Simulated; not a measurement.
# Simulated scanning tunnelling microscopy of three layers of Hf₂CS₂ MXene

Constant-current images of three layers of Hf₂CS₂ MXene, simulated with PBE-D4, 24 × 24 k-points in the plane, at a sample bias of −2 V and +2 V. Heights count from the topmost atom.

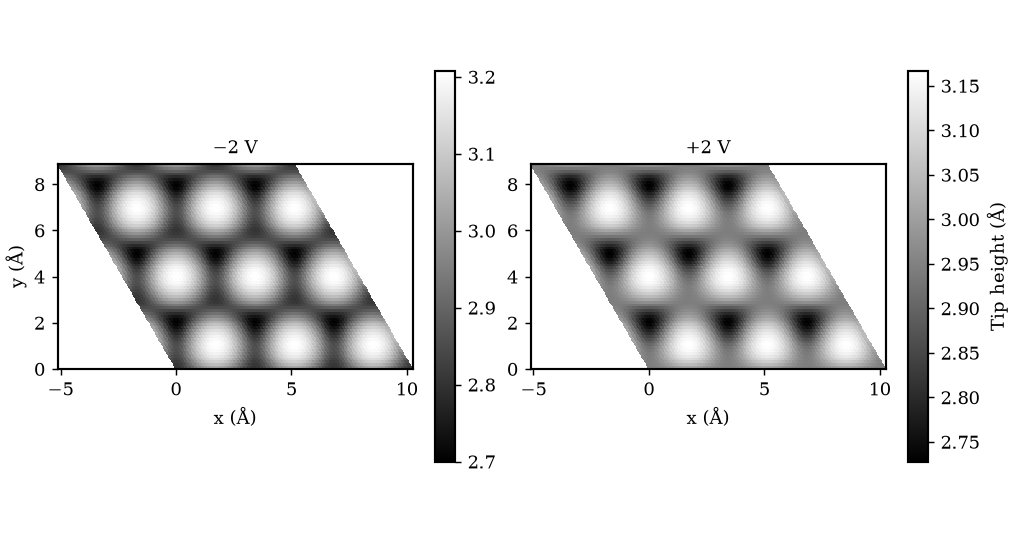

At −2 V, where electrons tunnel out of filled states of the sample, the tip stands highest over an S atom of the outermost layer, and its height varies by 0.51 Å. At +2 V, where electrons tunnel into empty states of the sample, the tip stands highest over an S atom of the outermost layer, and its height varies by 0.44 Å. Both polarities show the maximum at the same kind of site. The images rest on the density of states at the tip's centre (Tersoff–Hamann), without a real tip's shape or forces. Whether such a sheet can be made isn't tested here.

Cost of the run (SCF and DOS, PBE-D4, Hf2CS2, 15 atoms, k-mesh 24×24×1, cutoff 420 eV): 3.1 min of wall time on 4 threads of Arm Neoverse V1, shared host.
